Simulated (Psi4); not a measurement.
## Run report: GeH$_{2}$, excited-state calculation (part 1 of 2)

System: GeH$_{2}$, SMILES [H][Ge][H].
Method: EOM-CCSD/6-311G, RHF (Psi4 1.11).

A bond length was changed on purpose from its optimised value.

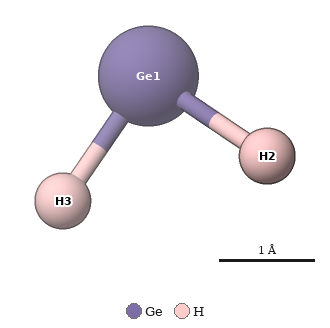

Fig. 1: The input geometry (ball-and-stick view, seen at a tilt; atoms are numbered from 1 in the order of the input). Sticks mark near contacts. Bond lengths as drawn: Ge–H 1.61 to 1.77 Å.

### The input (job.py)
```python
import psi4

psi4.set_memory('1600 MB')
psi4.set_num_threads(1)
psi4.core.set_output_file('psi4.out', False)

with open('geh2.xyz') as f:
    atoms = ''.join(f.readlines()[2:])
m = psi4.geometry('0 1\n' + atoms + 'symmetry c1\nno_reorient\nno_com')

psi4.set_options({
    'basis': '6-311G',
    'freeze_core': True,
    'scf_type': 'pk',
    'roots_per_irrep': [2],
})

result, w = psi4.energy("eom-ccsd", return_wfn=True)
print(f'eom-ccsd energy: {result:.10f} Eh')
```

### File geh2.xyz
```
3
GeH2
Ge    -0.104836    -0.008173    -0.898967
H      1.098840    -0.017820     0.398440
H     -1.212856     0.027747     0.264633
```

Hardware: 1 thread of Intel Xeon (Granite Rapids), 192 GiB of memory available, shared host.

Command:
```bash
python job.py
```

### Log
```
=> Loading Basis Set <=

    Name: 6-311G
    Role: ORBITAL
    Keyword: BASIS

         ---------------------------------------------------------
                                   SCF
                              RHF Reference
                        1 Threads,   1525 MiB Core
         ---------------------------------------------------------

  ==> Geometry <==

    Molecular point group: c1
    Full point group: C1

    Geometry (in Angstrom), charge = 0, multiplicity = 1:

       Center              X                  Y                   Z               Mass
    ------------   -----------------  -----------------  -----------------  -----------------
         GE          -0.104836000000    -0.008173000000    -0.898967000000    73.921177761000
         H            1.098840000000    -0.017820000000     0.398440000000     1.007825032230
         H           -1.212856000000     0.027747000000     0.264633000000     1.007825032230

  Running in c1 symmetry.

  Rotational constants: A =      6.39102  B =      0.27704  C =      0.26553 [cm^-1]
  Rotational constants: A = 191598.03996  B =   8305.38564  C =   7960.32186 [MHz]
  Nuclear repulsion =   20.333003462512764

  Charge       = 0
  Multiplicity = 1
  Electrons    = 34
  Nalpha       = 17
  Nbeta        = 17

  ==> Algorithm <==

  SCF Algorithm Type is PK.
  DIIS enabled.
  MOM disabled.
  Fractional occupation disabled.
  Guess Type is SAD.
  Energy threshold   = 1.00e-08
  Density threshold  = 1.00e-08
  Integral threshold = 1.00e-12

  ==> Primary Basis <==

  Basis Set: 6-311G
    Blend: 6-311G
    Number of shells: 23
    Number of basis functions: 45
    Number of Cartesian functions: 47
    Spherical Harmonics?: true
    Max angular momentum: 2

  ==> Integral Setup <==

  Using in-core PK algorithm.
   Calculation information:
      Number of atoms:                   3
      Number of AO shells:              23
      Number of primitives:             43
      Number of atomic orbitals:        47
      Number of basis functions:        45

      Integral cutoff                 1.00e-12
      Number of threads:                 1

  Performing in-core PK
  Using 1072260 doubles for integral storage.
  We computed 38205 shell quartets total.
  Whereas there are 38226 unique shell quartets.

  ==> DiskJK: Disk-Based J/K Matrices <==

    J tasked:                  Yes
    K tasked:                  Yes
    wK tasked:                  No
    Memory [MiB]:             1144
    Schwarz Cutoff:          1E-12

  Minimum eigenvalue in the overlap matrix is 1.3329206466E-02.
  Reciprocal condition number of the overlap matrix is 3.1105006949E-03.
    Using symmetric orthogonalization.

  ==> Pre-Iterations <==

  SCF Guess: Superposition of Atomic Densities via on-the-fly atomic UHF (no occupation information).

   -------------------------
    Irrep   Nso     Nmo
   -------------------------
     A         45      45
   -------------------------
    Total      45      45
   -------------------------

  ==> Iterations <==

                        Total Energy        Delta E     RMS |[F,P]|

   @RHF iter SAD: -2071.92690867496367   -2.07193e+03   0.00000e+00
   @RHF iter   1: -2075.11892767857353   -3.19202e+00   6.43299e-02 ADIIS/DIIS
   @RHF iter   2: -2075.66982004268993   -5.50892e-01   5.81384e-02 ADIIS/DIIS
   @RHF iter   3: -2076.39090609165123   -7.21086e-01   7.16179e-03 ADIIS/DIIS
   @RHF iter   4: -2076.40166463218929   -1.07585e-02   2.28521e-04 ADIIS/DIIS
   @RHF iter   5: -2076.40173663932273   -7.20071e-05   4.52699e-05 DIIS
   @RHF iter   6: -2076.40174420281983   -7.56350e-06   1.20381e-05 DIIS
   @RHF iter   7: -2076.40174490822301   -7.05403e-07   1.86501e-06 DIIS
   @RHF iter   8: -2076.40174492189999   -1.36770e-08   2.93349e-07 DIIS
   @RHF iter   9: -2076.40174492218785   -2.87855e-10   4.39065e-08 DIIS
   @RHF iter  10: -2076.40174492219057   -2.72848e-12   6.71765e-09 DIIS
  Energy and wave function converged.

  ==> Post-Iterations <==

    Orbital Energies [Eh]
    ---------------------

    Doubly Occupied:

       1A   -405.251543     2A    -52.156624     3A    -46.245385
       4A    -46.243618     5A    -46.243003     6A     -7.198869
       7A     -5.177117     8A     -5.170466     9A     -5.167915
      10A     -1.647859    11A     -1.645532    12A     -1.642345
      13A     -1.635660    14A     -1.633590    15A     -0.666163
      16A     -0.416399    17A     -0.344533

    Virtual:

      18A     -0.006398    19A      0.108587    20A      0.144730
      21A      0.233888    22A      0.238763    23A      0.247522
      24A      0.377654    25A      0.482881    26A      0.543914
      27A      1.040364    28A      1.042992    29A      1.062984
      30A      2.153875    31A      2.157683    32A      2.160710
      33A      2.167833    34A      2.227816    35A      2.698909
      36A      2.800871    37A      4.922205    38A      4.941737
      39A      4.950967    40A      5.961120    41A     45.370472
      42A    227.972995    43A    227.978244    44A    227.981453
      45A    850.449079

    Final Occupation by Irrep:
              A
    DOCC [    17 ]
    NA   [    17 ]
    NB   [    17 ]

  @RHF Final Energy: -2076.40174492219057

   => Energetics <=

    Nuclear Repulsion Energy =             20.3330034625127638
    One-Electron Energy =               -2936.4962562380496820
    Two-Electron Energy =                 839.7615078533461883
    Total Energy =                      -2076.4017449221905736

Computation Completed

Properties will be evaluated at   0.000000,   0.000000,   0.000000 [a0]

Properties computed using the SCF density matrix

 Multipole Moments:

 ------------------------------------------------------------------------------------
     Multipole            Electronic (a.u.)      Nuclear  (a.u.)        Total (a.u.)
 ------------------------------------------------------------------------------------

 L = 1.  Multiply by 2.5417464519 to convert [e a0] to [Debye]
 Dipole X            :          6.3889940           -6.5550215           -0.1660275
 Dipole Y            :          0.4760510           -0.4754721            0.0005789
 Dipole Z            :         52.8641059          -53.1086193           -0.2445133
 Magnitude           :                                                    0.2955541

 ------------------------------------------------------------------------------------

	total time  =          0 seconds =       0.00 minutes
 MINTS: Wrapper to libmints.

   Calculation information:
      Number of threads:                 1
      Number of atoms:                   3
      Number of AO shells:              23
      Number of SO shells:              23
      Number of primitives:             43
      Number of atomic orbitals:        47
      Number of basis functions:        45

      Number of irreps:                  1
      Integral cutoff                 1.00e-12
      Number of functions per irrep: [  45 ]

 OEINTS: Overlap, kinetic, potential, dipole, and quadrupole integrals
         stored in file 35.

      Computing two-electron integrals...done
      Computed 268691 non-zero two-electron integrals.
        Stored in file 33.

	Wfn Parameters:
	--------------------
	Wavefunction         = CCSD
	Number of irreps     = 1
	Number of MOs        = 45
	Number of active MOs = 36
	AO-Basis             = NONE
	Semicanonical        = false
	Reference            = RHF
	Print Level          = 1

	IRREP	# MOs	# FZDC	# DOCC	# SOCC	# VIRT	# FZVR
	-----	-----	------	------	------	------	------
	 A	   45	    9	    8	    0	    28	    0
	Transforming integrals...
	IWL integrals will be deleted.
	(OO|OO)...
	Presorting SO-basis two-electron integrals.
	Sorting File: SO Ints (nn|nn) nbuckets = 1
	Constructing frozen core operators
	Starting first half-transformation.
	Sorting half-transformed integrals.
	First half integral transformation complete.
	Starting second half-transformation.
	Two-electron integral transformation complete.
	(OO|OV)...
	Starting second half-transformation.
	Two-electron integral transformation complete.
	(OO|VV)...
	Starting second half-transformation.
	Two-electron integral transformation complete.
	(OV|OO)...
	Starting first half-transformation.
	Sorting half-transformed integrals.
	First half integral transformation complete.
	Starting second half-transformation.
	Two-electron integral transformation complete.
	(OV|OV)...
	Starting second half-transformation.
	Two-electron integral transformation complete.
	(OV|VV)...
	Starting second half-transformation.
	Two-electron integral transformation complete.
	(VV|OO)...
	Starting first half-transformation.
	Sorting half-transformed integrals.
	First half integral transformation complete.
	Starting second half-transformation.
	Two-electron integral transformation complete.
	(VV|OV)...
	Starting second half-transformation.
	Two-electron integral transformation complete.
	(VV|VV)...
	Starting second half-transformation.
	Two-electron integral transformation complete.
	Frozen core energy     =  -1991.74264677736460

	Size of irrep 0 of <ab|cd> integrals:      0.615 (MW) /      4.917 (MB)
	Total:                                     0.615 (MW) /      4.917 (MB)

	Size of irrep 0 of <ia|bc> integrals:      0.176 (MW) /      1.405 (MB)
	Total:                                     0.176 (MW) /      1.405 (MB)

	Size of irrep 0 of tijab amplitudes:       0.050 (MW) /      0.401 (MB)
	Total:                                     0.050 (MW) /      0.401 (MB)

	Nuclear Rep. energy          =     20.33300346251276
	SCF energy                   =  -2076.40174492219057
	One-electron energy          =   -190.72004320129111
	Two-electron energy          =     85.72794159395193
	Reference energy             =  -2076.40174492219103

	total time  =          0 seconds =       0.00 minutes
            **************************
            *                        *
            *        CCENERGY        *
            *                        *
            **************************

    Nuclear Rep. energy (wfn)     =   20.333003462512764
    SCF energy          (wfn)     = -2076.401744922190574
    Reference energy    (file100) = -2076.401744922191028

    Input parameters:
    -----------------
    Wave function   =     CCSD
    Reference wfn   =     RHF
    Brueckner       =     No
    Memory (Mbytes) =     1600.0
    Maxiter         =     50
    R_Convergence   =     1.0e-07
    E_Convergence   =     1.0e-06
    Restart         =     Yes
    DIIS            =     Yes
    AO Basis        =     NONE
    ABCD            =     NEW
    Cache Level     =     2
    Cache Type      =     LOW
    Print Level     =     1
    Num. of threads =     1
    # Amps to Print =     10
    Print MP2 Amps? =     No
    Analyze T2 Amps =     No
    Print Pair Ener =     No
    Local CC        =     No
    SCS-MP2         =     False
    SCSN-MP2        =     False
    SCS-CCSD        =     False
```

The Psi4 run behind this (3 atoms in its input) took 2.7 s of wall time on one thread of Intel Xeon 6975P-C (Granite Rapids). The machine was shared with other jobs, which can slow a run.
